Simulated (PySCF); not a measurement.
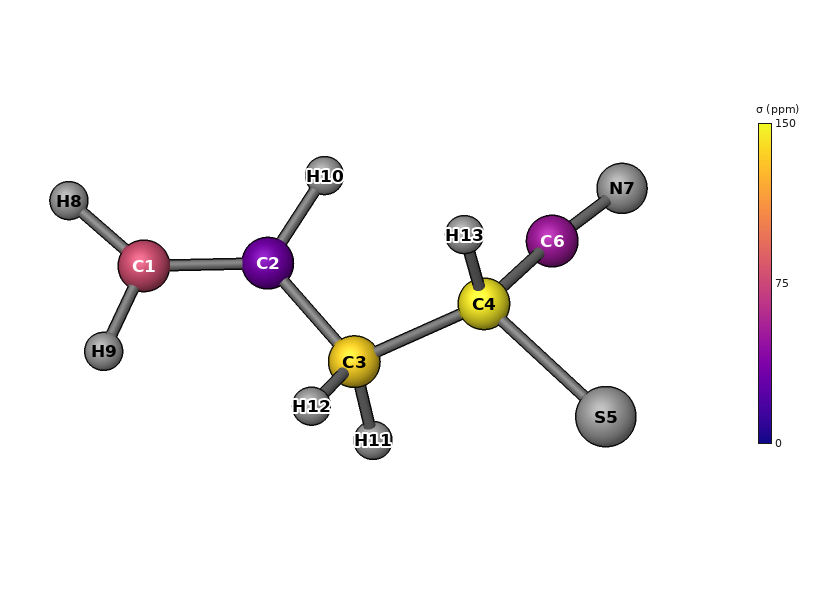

Atoms are coloured by their isotropic NMR shieldings (C only, the others grey). Charge −1, singlet. Geometry: a frame of a GFN2-xTB molecular-dynamics simulation, not a minimum. Properties computed with GIAO PBE0/pcSseg-1 NMR shielding, non-relativistic, gas phase (PySCF 2.14.0).

Which C atom is the most shielded (lowest chemical shift)?

C4 (144.3 ppm).

Which C atom is the least shielded (highest chemical shift)?

C2 (33.0 ppm).

How wide is the range of C shifts?

111.3 ppm.

Give the isotropic NMR shieldings of the C atoms atom by atom.

| atom | σ (ppm) |
| --- | --- |
| C1 | 79.3 |
| C2 | 33.0 |
| C3 | 137.0 |
| C4 | 144.3 |
| C6 | 52.0 |

The PBE0/pcSseg-1 NMR shielding run behind this (13 atoms in its input) needed 40 s of wall time on one thread (processor not recorded).
